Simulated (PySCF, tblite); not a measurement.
# C₂H₉O₃−, an ion with solvent molecules as drawn: NMR shifts, interaction energy, spin-spin couplings and core binding energies

Wanted: the NMR shifts, interaction energy, spin-spin couplings and core binding energies for `[OH-]` with 2 × `CO`.

Computed with tblite 0.8.0 and PySCF 2.14.0; each step states its level. No surroundings beyond the atoms listed, unless a continuum is named. Atoms count from 0, parts from 1.

### Step 1. The system as given

14 atoms, charge -1, multiplicity 1; geometry: parts in contact. Parts: 1 = atoms 0–1, `[OH-]`, charge -1; 2 = atoms 2–7, `CO`, charge 0; 3 = atoms 8–13, `CO`, charge 0. In the given geometry H7 has moved to O0 of another part (1.07 Å), so values for the parts refer to these atom groups.

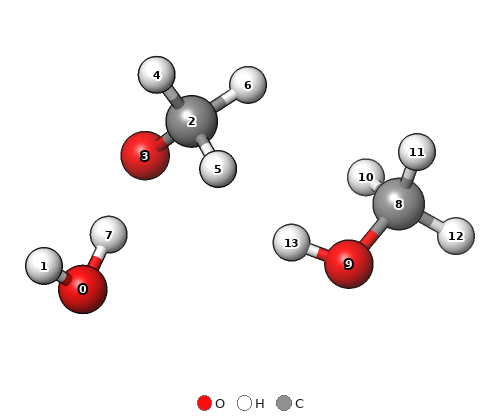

The starting geometry (oxygen red, hydrogen white, carbon grey), atoms numbered.

### Step 2. Docking the parts with GFN2-xTB

The job: settings as JSON, then the geometry in Å.

```
{"job": {"kind": "dock", "xc": "GFN2-xTB", "basis": "xTB"}, "charge": -1, "multiplicity": 1, "parts": [{"atoms": "0-1", "charge": -1, "multiplicity": 1}, {"atoms": "2-7", "charge": 0, "multiplicity": 1}, {"atoms": "8-13", "charge": 0, "multiplicity": 1}]}
O      0.384418     0.054730    -0.434252
H     -0.507580     0.156356    -0.096899
C      1.078243     3.058763     0.287482
O      0.976197     2.471303    -0.909488
H      0.120998     3.522845     0.667897
H      1.397122     2.361636     1.105283
H      1.823724     3.902842     0.311687
H      0.660226     1.056671    -0.693878
C      4.838683     2.887183     0.388575
O      4.189548     1.679368     0.660767
H      4.589664     3.262858    -0.606324
H      4.584357     3.661107     1.127688
H      5.915761     2.699381     0.433897
H      3.274143     1.747517     0.346008
```

Level: GFN2-xTB search for minima from random contacts, gas phase.

Run with:

```bash
$ OMP_NUM_THREADS=1 python cluster_run.py task.json out
```

One launch serves the whole session: the jobs run in the order shown.

The program printed:

```text
step      E/eV     max force
  0    -577.31662    0.121
  1    -577.31771    0.106
  2    -577.32141    0.143
  3    -577.32281    0.149
  4    -577.32691    0.161
  5    -577.32942    0.162
  6    -577.33339    0.201
  7    -577.33798    0.261
  8    -577.34391    0.311
  9    -577.35177    0.333
 10    -577.36770    0.454
 11    -577.38847    0.815
 12    -577.40992    1.212
 13    -577.45983    0.895
 14    -577.51605    1.073
 15    -577.58100    1.670
 16    -577.60560    1.220
 17    -577.67333    0.835
 18    -577.70164    0.465
 19    -577.73191    0.423
 20    -577.74928    0.339
 21    -577.76865    0.436
 22    -577.78257    0.440
 23    -577.79846    0.315
 24    -577.80905    0.274
 25    -577.81504    0.185
 26    -577.81820    0.146
 27    -577.82129    0.172
 28    -577.82381    0.162
 29    -577.82563    0.101
 30    -577.82715    0.108
 31    -577.82886    0.113
 32    -577.83077    0.137
 33    -577.83254    0.106
 34    -577.83406    0.137
 35    -577.83572    0.163
 36    -577.83775    0.161
 37    -577.83963    0.119
 38    -577.84081    0.080
 39    -577.84151    0.062
 40    -577.84198    0.069
 41    -577.84243    0.053
 42    -577.84278    0.043
 43    -577.84304    0.045
 44    -577.84329    0.045
 45    -577.84364    0.045
 46    -577.84406    0.054
 47    -577.84448    0.055
 48    -577.84484    0.045
 49    -577.84516    0.047
 50    -577.84546    0.045
 51    -577.84576    0.055
 52    -577.84607    0.059
 53    -577.84640    0.049
 54    -577.84680    0.052
 55    -577.84729    0.063
 56    -577.84792    0.083
 57    -577.84866    0.098
 58    -577.84940    0.091
 59    -577.85005    0.075
 60    -577.85050    0.147
 61    -577.85113    0.060
 62    -577.85170    0.050
 63    -577.85200    0.042
 64    -577.85214    0.031
 65    -577.85222    0.026
 66    -577.85230    0.028
 67    -577.85241    0.028
 68    -577.85254    0.037
 69    -577.85272    0.046
 70    -577.85298    0.055
 71    -577.85340    0.068
 72    -577.85371    0.169
 73    -577.85469    0.081
 74    -577.85563    0.076
 75    -577.85675    0.110
 76    -577.85757    0.113
 77    -577.85831    0.343
 78    -577.86016    0.088
 79    -577.86120    0.087
 80    -577.86189    0.164
 81    -577.86233    0.132
 82    -577.86308    0.135
 83    -577.86352    0.062
 84    -577.86384    0.172
 85    -577.86439    0.101
 86    -577.86575    0.069
 87    -577.86685    0.172
 88    -577.86759    0.064
 89    -577.86825    0.243
 90    -577.86938    0.140
 91    -577.87052    0.158
 92    -577.87176    0.094
 93    -577.87212    0.433
 94    -577.87391    0.112
 95    -577.87488    0.114
 96    -577.87532    0.316
 97    -577.87635    0.172
 98    -577.87799    0.088
 99    -577.87966    0.287
100    -577.88164    0.098
101    -577.88208    0.472
102    -577.88444    0.075
103    -577.88630    0.068
104    -577.88075    0.933
105    -577.88820    0.058
106    -577.88932    0.048
107    -577.88651    0.836
108    -577.89131    0.039
109    -577.89246    0.084
110    -577.88959    0.835
111    -577.89436    0.092
112    -577.89542    0.122
113    -577.89377    0.777
114    -577.89771    0.109
115    -577.89881    0.127
116    -577.89801    0.715
117    -577.90143    0.083
118    -577.90255    0.096
119    -577.90158    0.683
120    -577.90493    0.045
121    -577.90592    0.063
122    -577.90389    0.669
123    -577.90752    0.049
124    -577.90820    0.048
125    -577.90798    0.426
126    -577.90937    0.045
127    -577.90976    0.055
128    -577.91037    0.206
129    -577.91086    0.056
130    -577.91129    0.030
131    -577.91195    0.038
132    -577.91234    0.041
133    -577.91268    0.051
134    -577.91299    0.057
135    -577.91345    0.069
136    -577.91382    0.069
137    -577.91438    0.058
138    -577.91507    0.069
139    -577.91605    0.078
140    -577.91669    0.093
141    -577.91717    0.120
142    -577.91760    0.054
143    -577.91794    0.037
144    -577.91821    0.037
145    -577.91853    0.033
146    -577.91869    0.031
147    -577.91882    0.032
148    -577.91898    0.031
149    -577.91921    0.032
150    -577.91945    0.036
151    -577.91963    0.032
152    -577.91976    0.026
153    -577.91989    0.026
154    -577.92001    0.027
155    -577.92011    0.027
156    -577.92017    0.029
157    -577.92020    0.028
158    -577.92024    0.030
159    -577.92029    0.028
160    -577.92035    0.028
161    -577.92042    0.028
162    -577.92055    0.034
163    -577.92077    0.052
164    -577.92113    0.061
165    -577.92156    0.074
166    -577.92203    0.080
167    -577.92247    0.085
168    -577.92290    0.067
169    -577.92335    0.140
170    -577.92368    0.105
171    -577.92432    0.072
172    -577.92488    0.108
173    -577.92545    0.091
174    -577.92610    0.082
175    -577.92664    0.063
176    -577.92684    0.095
177    -577.92694    0.046
178    -577.92709    0.025
179    -577.92720    0.047
180    -577.92736    0.060
181    -577.92746    0.057
182    -577.92753    0.025
183    -577.92758    0.021
184    -577.92762    0.016
185    -577.92765    0.009

distinct minima (kcal/mol above the one taken): 0.00 3.86 3.70
by PBE0-D3(BJ)/def2-SVP single points: 0.00 2.11 3.39
binding energy -65.601 kcal/mol
```

Along the way:

```
step  energy from step 0 (eV)  largest force (eV/Å)
   0                   0.0000                0.1208
   7                  -0.0214                0.2600
  14                  -0.1994                1.0728
  21                  -0.4520                0.4361
  28                  -0.5072                0.1619
  35                  -0.5191                0.1624
  42                  -0.5262                0.0424
  49                  -0.5285                0.0466
  56                  -0.5313                0.0828
  63                  -0.5354                0.0424
  70                  -0.5364                0.0550
  77                  -0.5417                0.3433
  84                  -0.5472                0.1719
  91                  -0.5539                0.1579
  98                  -0.5614                0.0879
 105                  -0.5716                0.0580
 112                  -0.5788                0.1221
 119                  -0.5850                0.6830
 126                  -0.5928                0.0455
 133                  -0.5961                0.0510
 140                  -0.6001                0.0933
 147                  -0.6022                0.0316
 154                  -0.6034                0.0269
 161                  -0.6038                0.0283
 168                  -0.6063                0.0678
 175                  -0.6100                0.0631
 182                  -0.6109                0.0248
 185                  -0.6110                0.0092
```

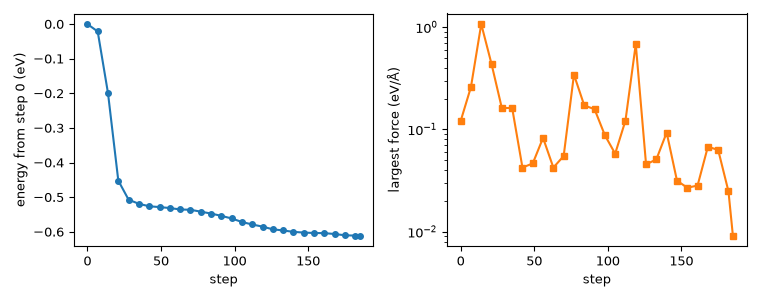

Energy and force, step by step.

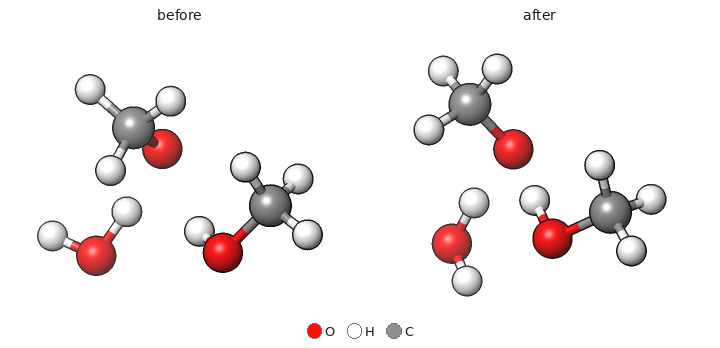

Before and after, at one scale.

Distances of close pairs at the start and the end, largest changes first:

```
  bond  before (Å)  after (Å)  change (Å)
O9–H13       0.970      1.093      +0.122
 O0–H7       1.071      1.016      -0.055
 C8–O9       1.398      1.377      -0.021
 C2–O3       1.337      1.356      +0.019
 C2–H4       1.130      1.111      -0.019
 C2–H6       1.126      1.114      -0.012
C8–H10       1.092      1.103      +0.011
 C2–H5       1.121      1.111      -0.010
```

The start already departs from the parts as drawn, at O3–H7, O0–H7.

Contacts between the parts in the structure taken on (a selection, picked against the atoms' radii; other short pairs can be missing):

```
   atoms  distance (Å)  kind (by distance and angle)  angle (°)
 O0···H7          1.02              bonding distance          –
H13···O3          1.42                 hydrogen bond        178
```

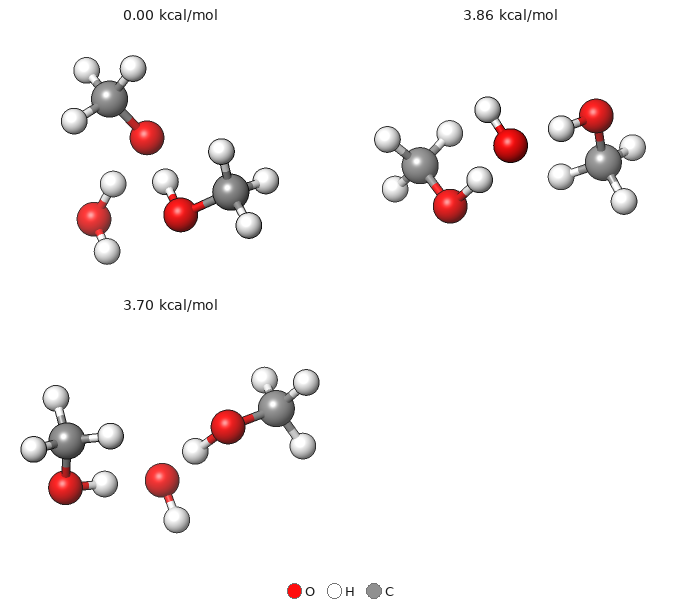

The minima found from 6 starts, with xTB energies counted from the lowest.

### Step 3. Relaxing the molecule at PBE0-D3(BJ)/def2-SVPD

The job: settings as JSON, then the geometry in Å.

```
{"job": {"xc": "PBE0", "basis": "def2-SVPD", "d3": "d3bj", "grid": 2, "kind": "geom", "shake": 0.01}, "charge": -1, "multiplicity": 1, "parts": [{"atoms": "0-1", "charge": -1, "multiplicity": 1}, {"atoms": "2-7", "charge": 0, "multiplicity": 1}, {"atoms": "8-13", "charge": 0, "multiplicity": 1}]}
O      0.533241     0.181149    -0.534157
H      1.302757    -0.244760    -0.244939
C      0.929736     3.378486     0.527402
O      1.567997     2.585998    -0.395852
H     -0.090784     3.644278     0.235804
H      0.882141     2.916770     1.539175
H      1.505985     4.340197     0.673863
H      0.830069     1.181985    -0.529218
C      4.654103     2.530395     0.239043
O      3.661523     1.616663     0.534193
H      4.716796     2.722768    -0.853612
H      4.518148     3.497831     0.731818
H      5.595748     2.129652     0.540694
H      2.711568     2.026540     0.138640
```

The program printed:

```text
step   0  E = -306.78292163  max force = 0.036904
step   1  E = -306.78744495  max force = 0.008238
step   2  E = -306.78731438  max force = 0.009780
step   3  E = -306.78781292  max force = 0.002014
step   4  E = -306.78787816  max force = 0.002762
step   5  E = -306.78794664  max force = 0.001186
step   6  E = -306.78796871  max force = 0.002114
step   7  E = -306.78801434  max force = 0.001362
step   8  E = -306.78803623  max force = 0.000898
step   9  E = -306.78805711  max force = 0.000473
step  10  E = -306.78807140  max force = 0.000342
optimisation converged
```

Run time: 97 s. Hardware: 1 thread of Intel Xeon 6975P-C, shared host; peak memory 0.82 GiB.

Step by step: (the energy doesn't fall at every step)

```
step  energy from step 0 (eV)  largest force component (eV/Å)
   0                   0.0000                          1.8977
   1                  -0.1231                          0.4236
   2                  -0.1195                          0.5029
   3                  -0.1331                          0.1036
   4                  -0.1349                          0.1420
   5                  -0.1367                          0.0610
   6                  -0.1373                          0.1087
   7                  -0.1386                          0.0700
   8                  -0.1392                          0.0462
   9                  -0.1397                          0.0243
  10                  -0.1401                          0.0176
```

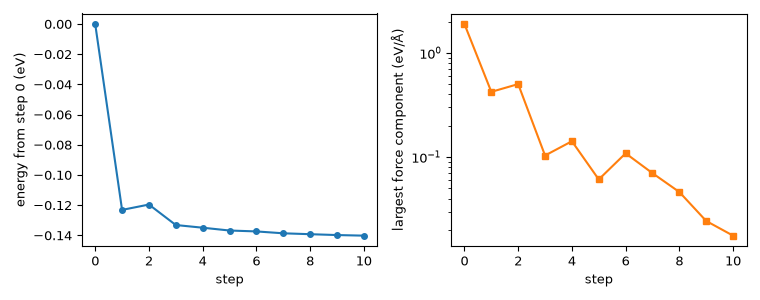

Energy and force, step by step.

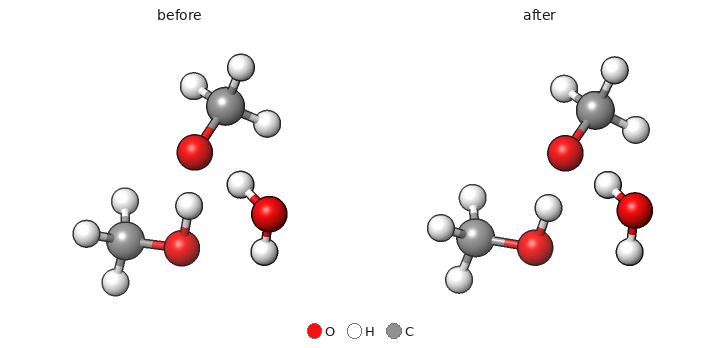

The geometry before (left) and after (right).

Distances of close pairs at the start and the end, largest changes first:

```
  bond  before (Å)  after (Å)  change (Å)
O9–H13       1.108      1.054      -0.053
C8–H12       1.067      1.107      +0.041
 O0–H1       0.926      0.960      +0.034
 O0–H7       1.044      1.021      -0.023
 C2–H4       1.094      1.117      +0.023
C8–H11       1.094      1.113      +0.019
 C2–H6       1.131      1.119      -0.012
 C2–O3       1.374      1.366      -0.008
```

The end geometry stands in the next job.

```
                         at the end point                value
  point group (found at 0.08 Å tolerance)                   C1
rotational constants (GHz, main isotopes)  4.715, 2.014, 1.511
```

Contacts at the end point (a selection, picked against the atoms' radii; other short pairs can be missing):

```
   atoms  distance (Å)  kind (by distance and angle)  angle (°)
 O0···H7          1.02              bonding distance          –
H13···O3          1.44                 hydrogen bond        179
```

Against the parts relaxed at this level the binding energy is -59.53 kcal/mol, without counterpoise. A hydrogen has moved between the parts, so this holds the energy of that transfer.

### Step 4. Nuclear shieldings: PBE0/aug-pcSseg-1

The job: settings as JSON, then the geometry in Å.

```
{"job": {"kind": "nmr", "xc": "PBE0", "basis": "aug-pcSseg-1"}, "charge": -1, "multiplicity": 1, "parts": [{"atoms": "0-1", "charge": -1, "multiplicity": 1}, {"atoms": "2-7", "charge": 0, "multiplicity": 1}, {"atoms": "8-13", "charge": 0, "multiplicity": 1}]}
O      0.432018     0.203066    -0.521908
H      1.203888    -0.324838    -0.305152
C      0.970391     3.307326     0.752880
O      1.512194     2.526817    -0.228145
H     -0.094040     3.579969     0.554012
H      0.971793     2.827750     1.763970
H      1.507771     4.279498     0.886615
H      0.793854     1.152684    -0.428431
C      4.695597     2.629001    -0.066764
O      3.781439     1.713377     0.405684
H      4.623563     2.791341    -1.164495
H      4.595112     3.632656     0.404712
H      5.726086     2.280717     0.141265
H      2.816494     2.047110     0.143414
```

Method: GIAO PBE0/aug-pcSseg-1 NMR shielding, non-relativistic, gas phase.

The program printed:

```text
coarse grid: 11016 points
cycle   1  E = -306.6579895937  dE =  1.379e-01  |g| = 1.146e+00  |ddm| = 5.768e+00
cycle   2  E = -302.1001620682  dE =  4.558e+00  |g| = 3.290e+00  |ddm| = 1.309e+02
cycle   3  E = -306.7098978542  dE = -4.610e+00  |g| = 1.001e+00  |ddm| = 1.310e+02
cycle   4  E = -306.8894468448  dE = -1.795e-01  |g| = 3.189e-01  |ddm| = 9.782e-01
cycle   5  E = -306.9156265302  dE = -2.618e-02  |g| = 1.341e-01  |ddm| = 7.571e-01
cycle   6  E = -306.9186640219  dE = -3.037e-03  |g| = 3.374e-02  |ddm| = 2.374e-01
cycle   7  E = -306.9188626594  dE = -1.986e-04  |g| = 1.308e-02  |ddm| = 5.743e-02
cycle   8  E = -306.9188923388  dE = -2.968e-05  |g| = 3.212e-03  |ddm| = 1.584e-02
cycle   9  E = -306.9188941281  dE = -1.789e-06  |g| = 9.611e-04  |ddm| = 4.948e-03
final grid: 104392 points
cycle  10  E = -306.9761014546  dE = -3.129e-05  |g| = 1.219e-02  |ddm| = 9.677e-02
cycle  11  E = -306.9760717108  dE =  2.974e-05  |g| = 1.776e-02  |ddm| = 2.452e-02
cycle  12  E = -306.9761274628  dE = -5.575e-05  |g| = 1.100e-03  |ddm| = 1.628e-02
cycle  13  E = -306.9761277317  dE = -2.689e-07  |g| = 2.197e-04  |ddm| = 1.787e-03
cycle  14  E = -306.9761277400  dE = -8.336e-09  |g| = 1.132e-04  |ddm| = 3.981e-04
cycle  15  E = -306.9761277421  dE = -2.064e-09  |g| = 3.550e-05  |ddm| = 1.561e-04
cycle  16  E = -306.9761277423  dE = -2.329e-10  |g| = 7.047e-06  |ddm| = 6.638e-05
converged SCF energy = -306.9761277423

GIAO shielding tensors (ppm)
atom      isotropic    diamagn.    paramagn.     s11        s22        s33       span
  0 O      311.042     429.627    -118.585    265.188    308.383    359.554     94.365
  1 H       32.731      42.016      -9.286     25.173     29.246     43.774     18.601
  2 C      128.519     245.787    -117.267    100.067    102.854    182.636     82.570
  3 O      300.978     445.361    -144.383    224.054    325.144    353.735    129.680
  4 H       27.323      28.040      -0.717     23.383     24.815     33.771     10.388
  5 H       27.171      29.243      -2.072     23.588     24.421     33.505      9.917
  6 H       27.302      24.953       2.349     23.030     25.065     33.812     10.782
  7 H       20.442      11.612       8.829      5.106      7.425     48.794     43.688
  8 C      131.687     246.019    -114.332    102.029    110.919    182.114     80.085
  9 O      322.673     449.041    -126.368    274.256    307.875    385.887    111.631
 10 H       27.611      28.240      -0.630     23.800     25.430     33.601      9.801
 11 H       27.628      25.830       1.798     23.431     25.610     33.843     10.412
 12 H       28.050      24.536       3.514     24.517     25.918     33.713      9.197
 13 H       17.593       9.417       8.176      0.501      4.504     47.775     47.274

== part 1 alone, relaxed ==
coarse grid: 1712 points
cycle   1  E = -75.4763688187  dE =  2.755e-02  |g| = 1.002e+00  |ddm| = 1.075e+00
cycle   2  E = -72.5256484026  dE =  2.951e+00  |g| = 2.858e+00  |ddm| = 1.778e+01
cycle   3  E = -75.6669728880  dE = -3.141e+00  |g| = 3.242e-01  |ddm| = 1.778e+01
cycle   4  E = -75.6968647350  dE = -2.989e-02  |g| = 4.427e-02  |ddm| = 2.932e-01
cycle   5  E = -75.6972646911  dE = -4.000e-04  |g| = 1.448e-02  |ddm| = 4.093e-02
cycle   6  E = -75.6973006237  dE = -3.593e-05  |g| = 6.199e-03  |ddm| = 7.318e-03
cycle   7  E = -75.6973073549  dE = -6.731e-06  |g| = 2.328e-03  |ddm| = 2.388e-03
final grid: 16584 points
cycle   8  E = -75.7129770784  dE =  1.505e-05  |g| = 1.177e-02  |ddm| = 9.252e-03
cycle   9  E = -75.7128736897  dE =  1.034e-04  |g| = 2.600e-02  |ddm| = 1.935e-02
cycle  10  E = -75.7130028876  dE = -1.292e-04  |g| = 2.703e-04  |ddm| = 1.350e-02
cycle  11  E = -75.7130029033  dE = -1.572e-08  |g| = 3.188e-05  |ddm| = 2.077e-04
cycle  12  E = -75.7130029036  dE = -2.502e-10  |g| = 4.703e-06  |ddm| = 2.546e-05
converged SCF energy = -75.7130029036

GIAO shielding tensors (ppm)
atom      isotropic    diamagn.    paramagn.     s11        s22        s33       span
  0 O      370.681     397.252     -26.571    350.491    350.492    411.061     60.570
  1 H       36.549      35.558       0.991     30.318     30.318     49.010     18.692

== part 2 alone, relaxed ==
coarse grid: 4656 points
cycle   1  E = -115.5043566887  dE =  6.377e-02  |g| = 5.665e-01  |ddm| = 2.243e+00
cycle   2  E = -115.4239269116  dE =  8.043e-02  |g| = 8.758e-01  |ddm| = 1.083e+00
cycle   3  E = -115.5636019984  dE = -1.397e-01  |g| = 4.329e-02  |ddm| = 6.549e-01
cycle   4  E = -115.5639114953  dE = -3.095e-04  |g| = 1.608e-02  |ddm| = 3.610e-02
cycle   5  E = -115.5639684938  dE = -5.700e-05  |g| = 4.539e-03  |ddm| = 1.349e-02
cycle   6  E = -115.5639730178  dE = -4.524e-06  |g| = 2.963e-04  |ddm| = 3.294e-03
final grid: 43904 points
cycle   7  E = -115.5857874297  dE = -8.756e-06  |g| = 7.798e-03  |ddm| = 1.849e-02
cycle   8  E = -115.5857771940  dE =  1.024e-05  |g| = 1.093e-02  |ddm| = 1.101e-02
cycle   9  E = -115.5857986174  dE = -2.142e-05  |g| = 8.220e-04  |ddm| = 6.746e-03
cycle  10  E = -115.5857987603  dE = -1.429e-07  |g| = 6.260e-05  |ddm| = 6.345e-04
cycle  11  E = -115.5857987612  dE = -9.193e-10  |g| = 1.017e-05  |ddm| = 6.862e-05
converged SCF energy = -115.5857987612

GIAO shielding tensors (ppm)
atom      isotropic    diamagn.    paramagn.     s11        s22        s33       span
  0 C      131.566     251.903    -120.337    102.414    109.609    182.674     80.260
  1 O      325.139     395.302     -70.163    284.381    298.536    392.500    108.118
  2 H       27.616      27.953      -0.337     23.839     25.802     33.208      9.369
  3 H       27.616      27.968      -0.352     23.838     25.802     33.208      9.370
  4 H       27.819      27.695       0.124     24.735     25.923     32.799      8.064
  5 H       31.801      33.868      -2.067     22.513     28.625     44.264     21.751
```

Wall time 23 s (1 thread of Intel Xeon 6975P-C, shared host); peak memory 0.96 GiB.

No reference compound was run at this level, so shieldings alone are listed. Each atom is listed at this fixed geometry, with no averaging over motion; a spectrum would average atoms that exchange fast.

```
atoms  σ (ppm)
   C2    128.5
   C8    131.7
  H13    17.59
   H7    20.44
   H5    27.17
   H6    27.30
   H4    27.32
  H10    27.61
  H11    27.63
  H12    28.05
   H1    32.73
   O3    301.0
   O0    311.0
   O9    322.7
```

Charges from the same density, by scheme (e):

```
atoms    IAO  Hirshfeld  ESP fit
   O0  -0.83      -0.41    -0.91
   C2  -0.15      -0.10     0.47
   O3  -0.69      -0.32    -0.85
   C8  -0.16      -0.08     0.13
   O9  -0.65      -0.31    -0.70
```

IAO charges:

O0 -0.83; H1 0.34; C2 -0.15; O3 -0.69; H4 0.08; H5 0.07; H6 0.07; H7 0.34; C8 -0.16; O9 -0.65; H10 0.09; H11 0.08; H12 0.10; H13 0.33

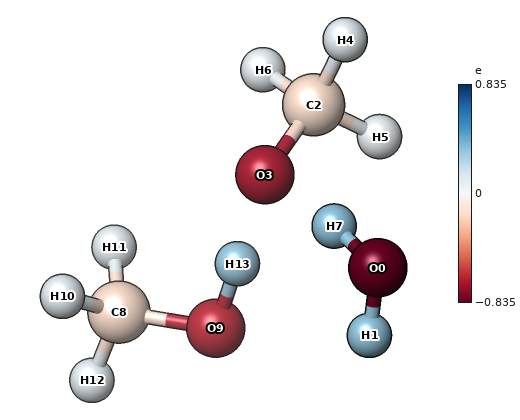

IAO charges, as colours on the atoms.

Mulliken charges and Mayer bond orders break down with diffuse functions, so they are left out here.

With diffuse functions Mulliken charges and Mayer bond orders lose their meaning; the other schemes are steadier.

(Continued in part 2 of 4.)
